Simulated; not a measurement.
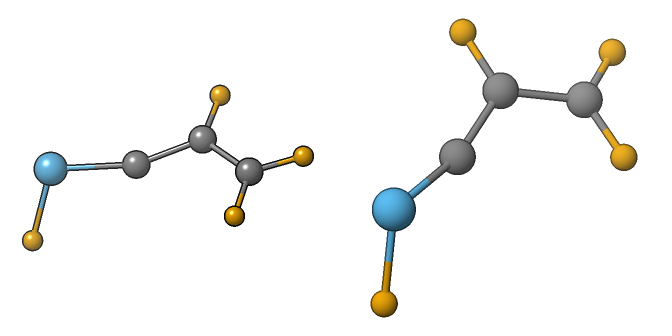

Both panels show the same species. Colours: carbon grey, silicon blue, hydrogen orange.

The computed structure is the end point of a PBE-D4/def2-SVP optimisation. No frequency run is at hand to confirm it as a minimum.

What is the molecular formula?

Answer. C3H4Si, 8 atoms: 3 carbon, 4 hydrogen and 1 silicon.

How many atoms are distinct by symmetry?

Answer. 8: 1 C, 1 C, 1 C, 1 Si, 1 H, 1 H, 1 H, 1 H.

What is the point group of this geometry?

Answer. C1.

The run behind this (8 atoms in its input) took 23 s of wall time on 2 threads of Arm Neoverse V2. The host was shared, so the time is rough. The program was a development build.
